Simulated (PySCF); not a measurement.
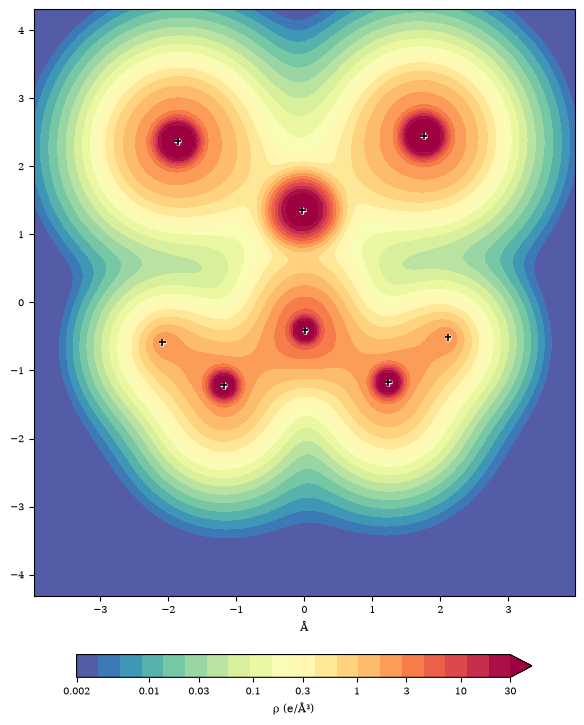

The electron density on a plane through atoms (crosses mark nuclei in the plane).

These are results of PBE0/pcSseg-1 Al:pcSseg-2, SCF density, gas phase, non-relativistic in PySCF 2.14.0, not measurements.

Candidates:
A. C2H6AlCl2N
B. C2H10Al2O2

**Which candidate gave the map?**

Candidate A: C2H6AlCl2N on the plane of atoms N4, C5 and H8, which holds Al, Cl, N, C and H. C–N (1.44 Å): ρ at the midpoint is about 1.9 e/Å³. Al–N (1.76 Å): ρ at the midpoint is about 0.92 e/Å³.

Cost: of two timed runs behind this (PBE0/pcSseg-1 Al:pcSseg-2 NMR shielding), the shorter needed 33 s of wall time and the longer 36 s, on one thread of Arm Neoverse N1 or Arm Neoverse V2. Shared hosts.
